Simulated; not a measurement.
**C2H6LiN: rigid torsion scan from a Python script**

The task is a rigid torsion scan, for C2H6LiN. SMILES: [Li][N](C)C.

Program: the Python package of the program. Level of theory: B3LYP/def2-SVP. These are calculated values, not measurements.

### 1 The system

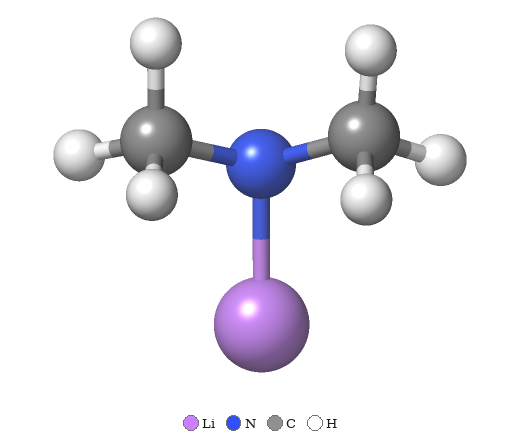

The structure that the script starts from, seen from a chosen angle (lithium purple, nitrogen blue, carbon grey, hydrogen white).

No structure file is read: the coordinates are typed or built in the script.

### 2 The code

The input, torsion_c2h6lin.py:

```python
"""Energy of C2H6LiN as one group turns about a bond."""

import dft
from ase import Atoms

atoms = Atoms(["Li", "N", "C", "C", "H", "H", "H", "H", "H", "H"], positions=[
    (-2.0974, -0.5286, -0.5542),
    (-0.1994, -0.4225, -0.5537),
    (0.1491, 0.9871, -0.7006),
    (0.3094, -0.9281, 0.7396),
    (-0.1634, 1.3521, -1.6894),
    (-0.2989, 1.6128, 0.1061),
    (1.3133, 1.1007, -0.6355),
    (-0.0335, -1.9844, 0.8189),
    (-0.24, -0.355, 1.6127),
    (1.3439, -0.8852, 0.8591),
])

# relax first, so that the scan starts from a minimum
first = (
    dft.Crystal.molecule_from_ase(atoms).calculation()
    .basis(gaussian="def2-SVP")  # atom-centred Gaussian functions
    .functional("b3lyp")
    .relax(force_tolerance=0.02, max_steps=80)  # relax until the tolerances are met
)
atoms.positions = first.run().report["positions_ang"]

start = atoms.get_dihedral(0, 1, 3, 7)
energies = {}
for turn in range(0, 121, 20):
    turned = atoms.copy()
    turned.set_dihedral(0, 1, 3, 7, start + turn, indices=[3, 7, 8, 9])
    job = (
        dft.Crystal.molecule_from_ase(turned).calculation()
        .basis(gaussian="def2-SVP")  # atom-centred Gaussian functions
        .functional("b3lyp")
    )
    energies[round((start + turn) % 360)] = job.run().report["free_energy_ev"]
floor = min(energies.values())
print("dihedral Li0-N1-C3-H7 (deg)   E - E(min) (kcal/mol)")
for angle, e in sorted(energies.items()):
    print(f"{angle:8d} {23.060548 * (e - floor):14.3f}  " + "#" * int(30 * (e - floor) / max(max(energies.values()) - floor, 1e-9)))
```

### 3 The calls as engine input

The package turns the script's settings into the engine's input (first run):

```yaml
crystal:
  periodic: [false, false, false]
  atoms:
    - { symbol: Li, position_ang: [-2.0974, -0.5286, -0.5542] }
    - { symbol: "N", position_ang: [-0.1994, -0.4225, -0.5537] }
    - { symbol: C, position_ang: [0.1491, 0.9871, -0.7006] }
    - { symbol: C, position_ang: [0.3094, -0.9281, 0.7396] }
    - { symbol: H, position_ang: [-0.1634, 1.3521, -1.6894] }
    - { symbol: H, position_ang: [-0.2989, 1.6128, 0.1061] }
    - { symbol: H, position_ang: [1.3133, 1.1007, -0.6355] }
    - { symbol: H, position_ang: [-0.0335, -1.9844, 0.8189] }
    - { symbol: H, position_ang: [-0.24, -0.355, 1.6127] }
    - { symbol: H, position_ang: [1.3439, -0.8852, 0.8591] }
basis:
  gaussian:
    orbitals: def2-SVP
hamiltonian:
  xc: b3lyp
relax:
  f_tol: 0.02
  max_steps: 80
```

### 4 The run

Run with:

```
$ python torsion_c2h6lin.py
```

The log of the run:

```text
dihedral Li0-N1-C3-H7 (deg)   E - E(min) (kcal/mol)
      20          1.129  ######
      40          3.529  #####################
      60          4.857  ##############################
      80          3.726  #######################
     100          1.418  ########
     120          0.257  #
     360          0.000
```

Run time: 54 s. Hardware: 1 thread of Arm Neoverse V1, shared host; peak memory 0.22 GiB.

A comment line of the script is reworded here; the code is as run.

### 5 How the relaxation of run 0 went

Relaxation path:

| step | E - E(step 1) (eV) | largest force component (eV/Å) |
| --- | --- | --- |
| 1 | 0.0000 | 4.5487 |
| 2 | -0.4490 | 1.4209 |
| 3 | -0.6748 | 0.3407 |
| 4 | -0.7692 | 0.2553 |
| 5 | -0.8096 | 0.0858 |
| 6 | -0.8165 | 0.1458 |
| 7 | -0.8176 | 0.0156 |

Step 1 is the start.

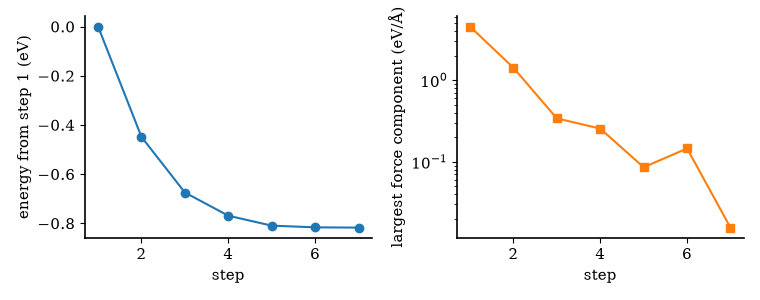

Energy and largest force along the relaxation.

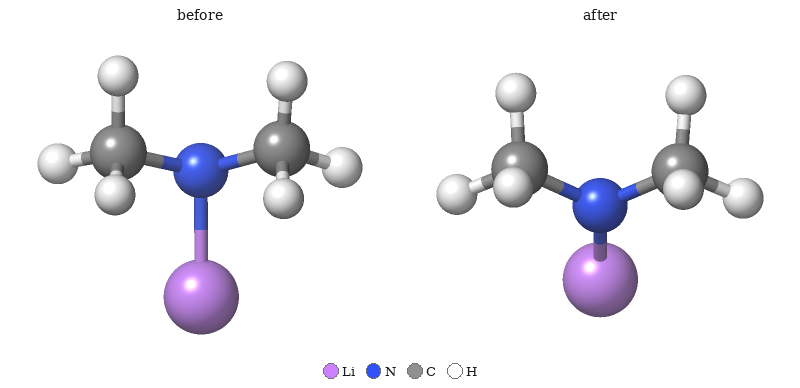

Before and after, at one scale.

Before: Bond lengths: Li1–N2 1.901 Å, N2–C3 1.459 Å, N2–C4 1.479 Å, C3–H5 1.099 Å, C3–H6 1.115 Å, C3–H7 1.172 Å, C4–H8 1.113 Å, C4–H9 1.180 Å, C4–H10 1.042 Å. Angles (14 of 15 angles, heavy atoms first): Li1–N2–C3 107.0°, Li1–N2–C4 108.9°, C3–N2–C4 109.6°, N2–C3–H5 110.1°, N2–C3–H6 111.9°, N2–C3–H7 109.0°, N2–C4–H8 106.3°, N2–C4–H9 108.7°, N2–C4–H10 115.3°, H5–C3–H6 110.5°, H5–C3–H7 107.5°, H6–C3–H7 107.7°, H8–C4–H9 105.3°, H8–C4–H10 109.7°.

After: Bond lengths: Li1–N2 1.738 Å, N2–C3 1.439 Å, N2–C4 1.439 Å, C3–H5 1.108 Å, C3–H6 1.119 Å, C3–H7 1.119 Å, C4–H8 1.108 Å, C4–H9 1.119 Å, C4–H10 1.119 Å. Angles (14 of 15 angles, heavy atoms first): Li1–N2–C3 124.9°, Li1–N2–C4 125.1°, C3–N2–C4 110.0°, N2–C3–H5 111.6°, N2–C3–H6 113.6°, N2–C3–H7 113.6°, N2–C4–H8 111.6°, N2–C4–H9 113.6°, N2–C4–H10 113.6°, H5–C3–H6 106.3°, H5–C3–H7 106.3°, H6–C3–H7 104.9°, H8–C4–H9 106.3°, H8–C4–H10 106.3°.

Run 0 is this relaxation; the runs after it count from 1.

### 6 The runs side by side

From the records of these 7 runs:

```tsv
run	turn (°)	energy from run 1 (eV)	SCF cycles	CPU time (s)
1	0	0.0000	17	2.8
2	20	0.0490	18	3
3	40	0.1530	17	3.2
4	60	0.2106	17	3.2
5	80	0.1616	17	3.2
6	100	0.0615	18	3
7	120	0.0111	17	3.2
```

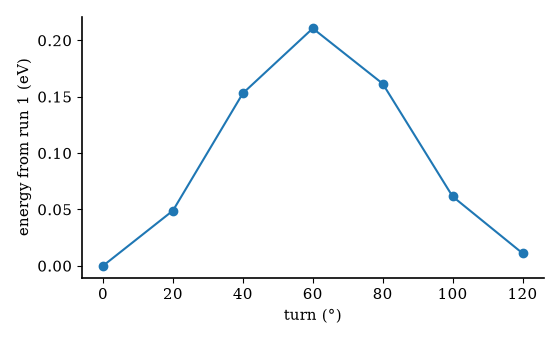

Energy against turn; lines join the points.

### 7 Results

| quantity | value |
| --- | --- |
| runs compared | 7 |
| range of energy | 0.211 eV |
| lowest point, turn (°) | 0 |

**Reading.** The lowest point lies at a turn of 0°, the highest 0.211 eV (20.3 kJ/mol) above it at 60°. The grid can miss the true lowest and highest points, and the rest of the molecule is held rigid. Run 0: After 6 moves the largest shift is 0.853 Å, of atom 1 (Li). So large a move can change the bonding: the results belong to the relaxed structure. The scan is rigid and the energies are electronic, in a modest basis. With rigid groups the curve can differ much from the relaxed path, the start wasn't checked as a minimum of this torsion, and equivalent turns needn't return to the same energy. b3lyp holds the VWN-RPA fit, as in Gaussian; the form of ORCA and Turbomole is b3lyp5.
